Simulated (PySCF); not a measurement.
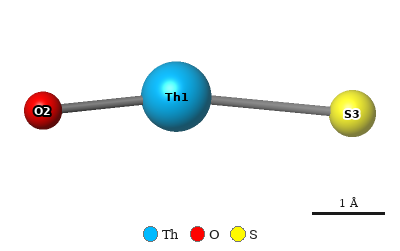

Starting structure of ThSO. Style: ball-and-stick. Shown at a tilt.

The start is a saddle point found before, displaced along its imaginary mode.

The calculation used PySCF, RKS TPSS, Th Stuttgart RSC 1997 with ECP60, O def2-SVP, S def2-SVP; non-relativistic Hamiltonian with scalar-relativistic core potentials; density fitting.

Input file:
```
mol = gto.M(atom='''
Th     0.00270     0.03005     0.17806
O     -0.02236    -0.24900     2.05370
S     -0.00840    -0.09354    -2.31969''',
    basis={'Th': 'Stuttgart RSC 1997', 'O': 'def2-SVP', 'S': 'def2-SVP'},
    ecp={'Th': 'Stuttgart RSC 1997'},
    charge=0, spin=0)
mf = dft.RKS(mol, xc='TPSS')
mf.grids.atom_grid = (50, 194)  # f atoms: at least (60, 302), unpruned
mf = mf.density_fit()  # Th AutoAux, O def2-universal-JKFIT, S def2-universal-JKFIT
mf.conv_tol = 1e-08; mf.max_cycle = 55
mf.kernel(dm0)
# quasi-Newton relaxation in Cartesian coordinates to a largest gradient under 0.00045 Eh/bohr, steps kept in the point group
```

Launched with:
```bash
OMP_NUM_THREADS=2 python run.py
```

> What does the optimiser find from here?

Over 10 geometry steps the energy falls by 41.3 kJ/mol. Largest force component: 0.73 eV/Å at the start, 0.002 eV/Å at the end. The largest move after the best rigid fit is that of Th1, 0.61 Å. By element the largest moves are Th 0.61 Å, O 0.51 Å, S 0.43 Å. Some distances before and after: Th1–S3 2.501 → 2.456 Å, Th1–O2 1.896 → 1.878 Å. Among the angles between lasting bonds that change: O2–Th1–S3 168.7° → 115.1°.

Final geometry:

```xyz
3

Th    0.0572    0.6372    0.2416
O    -0.0521   -0.5802    1.6671
S    -0.0332   -0.3694   -1.9967
```

The end point in the same view:

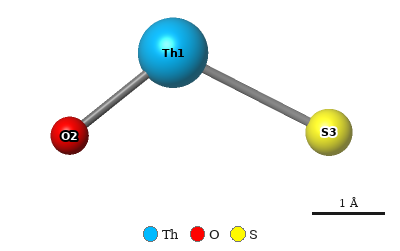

Cost: the PySCF run behind this (3 atoms in its input) took 2.3 min of wall time on 2 threads of Intel Xeon Platinum 8259CL (Skylake/Cascade Lake). The host was shared, so the time is rough.
